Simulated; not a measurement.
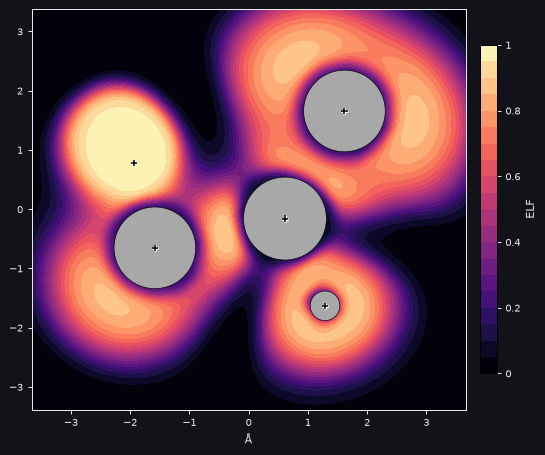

The electron localisation function on a plane through atoms (crosses mark nuclei in the plane; grey discs cover the cores).

The calculation used isolated molecule in a Gaussian basis; Kohn-Sham density functional theory, functional PBE0.

Candidates:
A. BrGa2H3N2
B. C2H4Si2
C. FHSe2Si

### Which system is this?

Candidate C: FHSe2Si on the molecular plane, which holds F, Se, Si and H. Si–F (1.62 Å): the ELF peaks at about 0.85 in the valence shell of F, 0.6 Å from its nucleus, and is about 0.50 at the midpoint. Si–Se (2.07 Å): the ELF peaks at about 0.75 between the atoms (a covalent bond).

Time and hardware: 3 timed runs behind this (inputs of 5 to 8 atoms) needed 9.9 to 34 s of wall time each, on 1 to 2 threads of Intel Xeon at 2.5 GHz (Skylake/Cascade Lake). The hosts were shared, and the program was a development build.
